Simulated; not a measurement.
# Bands of 1T-PbI₂ monolayer along high-symmetry lines in an electric field

1T-PbI₂ monolayer, with a = 4.550 Å in the plane. Computed with PBE (a plane-wave cutoff of 420 eV and 12 × 12 × 1 k-points). The field stands at right angles to the layer. Each panel has its zero at its own valence-band top.

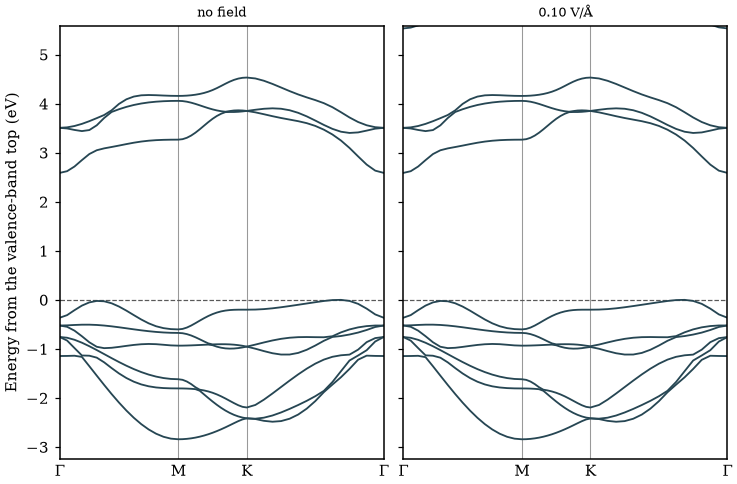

| field | gap on the path (eV) | smallest vertical gap (eV) | valence top | conduction bottom |
| --- | --- | --- | --- | --- |
| no field | 2.59 | 2.93 | between Γ and K (about 31 % of the way from Γ) | Γ |
| 0.10 V/Å | 2.59 | 2.93 | between Γ and K (about 31 % of the way from Γ) | Γ |

The gap on this path changes by less than 0.01 eV. Gaps from PBE tend to fall short of measured ones, often by a third or more. Spin–orbit coupling is left out.

Wall times of the underlying runs (PBE-D3(BJ), PbI2, 3 atoms, k-mesh 12×12×1, cutoff 420 eV), all on 2 threads of Arm Neoverse V2, shared host:

| run | wall time |
| --- | --- |
| SCF, bands and DOS | 26 s |
| SCF and bands | 26 s |
